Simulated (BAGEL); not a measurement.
# [C3H3]− (SMILES [C-]#CC): HF/def2-TZVP (density fitting with qzvpp-jkfit)

Aim: the energy change on altering one bond length of [C3H3]− at HF/def2-TZVP (density fitting with qzvpp-jkfit), from 2 runs. 

Program for the calculation: BAGEL 1.2.2.

5 further runs of the same task are left out: 5 that didn't finish.

### 1 The system as given

The species is [C3H3]− (6 atoms), meant as a singlet with charge -1. As SMILES, `[C-]#CC`. Geometry: relaxed at GFN2-xTB.

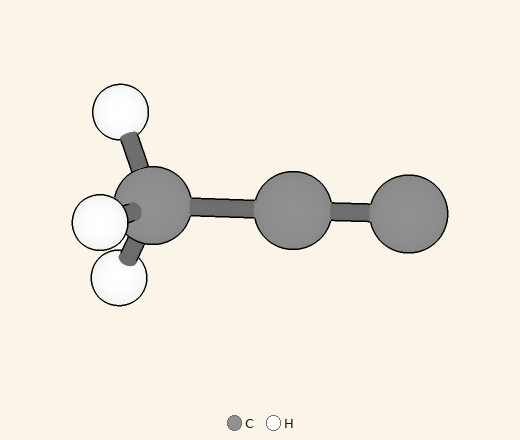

Viewed from a chosen angle; carbon grey, hydrogen white.

### 2 A single-point energy at HF/def2-TZVP (density fitting with qzvpp-jkfit)

The input, hf.json:

```json
{ "bagel": [

{
  "title": "molecule",
  "basis": "def2-tzvp.json",
  "df_basis": "qzvpp-jkfit",
  "angstrom": true,
  "geometry": [
    { "atom": "C", "xyz": [       0.201240,      -1.998200,       0.964310 ] },
    { "atom": "C", "xyz": [       0.087170,      -0.896470,       0.432920 ] },
    { "atom": "C", "xyz": [      -0.044280,       0.441560,      -0.213210 ] },
    { "atom": "H", "xyz": [      -0.895410,       0.483420,      -0.921810 ] },
    { "atom": "H", "xyz": [       0.860510,       0.720060,      -0.789080 ] },
    { "atom": "H", "xyz": [      -0.209240,       1.249630,       0.526870 ] }
  ]
},

{
  "title": "hf",
  "charge": -1
},

{
  "title": "print",
  "file": "orbitals.molden",
  "orbitals": true
}

]}
```

The basis set def2-TZVP is read from a file made from the Basis Set Exchange's data (not shown).

Run with:

```sh
BAGEL_NUM_THREADS=1 BAGEL hf.json > hf.out
```

Log:

```text
* using 1 threads per process

  ===============================================================
  ===============================================================

  *** Geometry ***

  { "atom" : "C", "xyz" : [      0.380288,     -3.776051,      1.822282 ] },
  { "atom" : "C", "xyz" : [      0.164727,     -1.694083,      0.818100 ] },
  { "atom" : "C", "xyz" : [     -0.083677,      0.834427,     -0.402909 ] },
  { "atom" : "H", "xyz" : [     -1.692080,      0.913531,     -1.741968 ] },
  { "atom" : "H", "xyz" : [      1.626128,      1.360716,     -1.491145 ] },
  { "atom" : "H", "xyz" : [     -0.395406,      2.361458,      0.995640 ] },

  Number of auxiliary basis functions:      279

  Since a DF basis is specified, we compute 2- and 3-index integrals:
    o Being stored without compression. Storage requirement is 0.028 GB

  Number of basis functions:      111
  Number of electrons      :       21

    * METHOD: MOLECULE                             0.12

  *** RHF ***

  === Nuclear Repulsion ===
    52.0465407337

      * DIIS with orbital gradients will be used.

  === RHF iteration (def2-tzvp.json) ===
      0       -115.06965817          0.02106689           0.03
      1       -115.24286017          0.00953957           0.03
      2       -115.27831594          0.00183977           0.03
      3       -115.28038462          0.00065809           0.03
      4       -115.28058768          0.00021842           0.03
      5       -115.28061094          0.00006670           0.03
      6       -115.28061313          0.00002408           0.03
      7       -115.28061357          0.00000405           0.03
      8       -115.28061358          0.00000121           0.03
      9       -115.28061359          0.00000046           0.03
     10       -115.28061359          0.00000016           0.03
     11       -115.28061359          0.00000006           0.03
     12       -115.28061359          0.00000001           0.03
     13       -115.28061359          0.00000001           0.03
    * SCF iteration converged.

    * Permanent dipole moment:
           (    0.253495,    -2.537454,     1.224758) a.u.

    * METHOD: HF                                   0.45

    * METHOD: PRINT                                0.03

  ===============================================================
```

Wall time 0.75 s (1 thread of Arm Neoverse V1, shared host).

### 3 The distorted shape

The input, input.json:

```json
{ "bagel": [

{
  "title": "molecule",
  "basis": "def2-tzvp.json",
  "df_basis": "qzvpp-jkfit",
  "angstrom": true,
  "geometry": [
    { "atom": "C", "xyz": [    0.626788,   -2.019129,    1.318596 ] },
    { "atom": "C", "xyz": [    0.512718,   -0.917399,    0.787206 ] },
    { "atom": "C", "xyz": [    0.381268,    0.420631,    0.141076 ] },
    { "atom": "H", "xyz": [   -0.895410,    0.483420,   -0.921810 ] },
    { "atom": "H", "xyz": [    1.286058,    0.699131,   -0.434794 ] },
    { "atom": "H", "xyz": [    0.216308,    1.228701,    0.881156 ] }
  ]
},
{ "title": "hf", "charge": -1 },
{ "title": "print", "file": "orbitals.molden", "orbitals": true }

]}
```

The basis set def2-TZVP is read from a file made from the Basis Set Exchange's data (not shown).

Run with:

```sh
BAGEL_NUM_THREADS=1 BAGEL input.json > input.out
```

Log:

```text
* using 1 threads per process

  ===============================================================
  ===============================================================

  *** Geometry ***

  { "atom" : "C", "xyz" : [      1.184458,     -3.815601,      2.491785 ] },
  { "atom" : "C", "xyz" : [      0.968897,     -1.733633,      1.487604 ] },
  { "atom" : "C", "xyz" : [      0.720492,      0.794877,      0.266595 ] },
  { "atom" : "H", "xyz" : [     -1.692080,      0.913531,     -1.741968 ] },
  { "atom" : "H", "xyz" : [      2.430297,      1.321166,     -0.821642 ] },
  { "atom" : "H", "xyz" : [      0.408763,      2.321908,      1.665144 ] },

  Number of auxiliary basis functions:      279

  Since a DF basis is specified, we compute 2- and 3-index integrals:
    o Being stored without compression. Storage requirement is 0.028 GB

  Number of basis functions:      111
  Number of electrons      :       21

    * METHOD: MOLECULE                             0.11

  *** RHF ***

  === Nuclear Repulsion ===
    50.6152943919

      * DIIS with orbital gradients will be used.

  === RHF iteration (def2-tzvp.json) ===
      0       -114.95527111          0.02172932           0.02
      1       -115.14247182          0.01154256           0.03
      2       -115.19945715          0.00203018           0.03
      3       -115.20254925          0.00054678           0.03
      4       -115.20274563          0.00020410           0.03
      5       -115.20277528          0.00008111           0.03
      6       -115.20277810          0.00004205           0.03
      7       -115.20277953          0.00001194           0.03
      8       -115.20277976          0.00000577           0.03
      9       -115.20277982          0.00000169           0.03
     10       -115.20277983          0.00000062           0.03
     11       -115.20277983          0.00000025           0.03
     12       -115.20277983          0.00000009           0.03
     13       -115.20277983          0.00000004           0.03
     14       -115.20277983          0.00000002           0.03
     15       -115.20277983          0.00000001           0.03
    * SCF iteration converged.

    * Permanent dipole moment:
           (   -0.166414,    -2.225418,     0.758127) a.u.

    * METHOD: HF                                   0.49

    * METHOD: PRINT                                0.03

  ===============================================================
```

Wall time 0.76 s (1 thread of Arm Neoverse V1, shared host).

### 4 Summary of results

At HF/def2-TZVP (density fitting with qzvpp-jkfit):

| quantity | value |
| --- | --- |
| first shape: total energy | -115.28061 Eh |
| first shape: HOMO energy | -3.05 eV |
| first shape: LUMO energy | 7.76 eV |
| first shape: HOMO–LUMO gap (to an unbound level, set by the basis) | 10.81 eV |
| distorted shape: total energy | -115.20278 Eh |
| distorted shape: HOMO energy | -3.26 eV |
| distorted shape: LUMO energy | 6.99 eV |
| distorted shape: HOMO–LUMO gap (to an unbound level, set by the basis) | 10.26 eV |
| energy change with the C3–H4 bond stretched from 1.108 to 1.662 Å | 2.118 eV |

**Reading.** With the C3–H4 bond stretched from 1.108 to 1.662 Å the energy rises by 2.12 eV (204 kJ/mol). The first shape isn't relaxed at this level, so the change isn't measured from a minimum.
